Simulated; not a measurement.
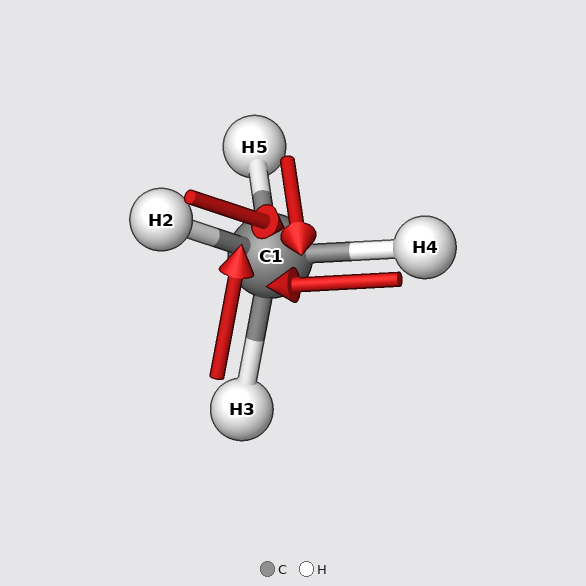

The arrows show one normal mode. Harmonic vibrations computed with RKS PBE0-D4/def2-TZVP at a stationary point of the same level.

Q: Describe the motion.

A: Mostly in-phase stretching of 4 C–H bonds.

Q: Estimate its harmonic wavenumber.

A: 3047 cm⁻¹; it is mode 6 of 9 counted from the lowest.

Timing: the PBE0-D4/def2-TZVP vibrational analysis behind this (5 atoms in its input) needed 0.95 s of wall time on 8 threads of Arm Neoverse V1. The host was shared, so the time is rough. The program was a development build.
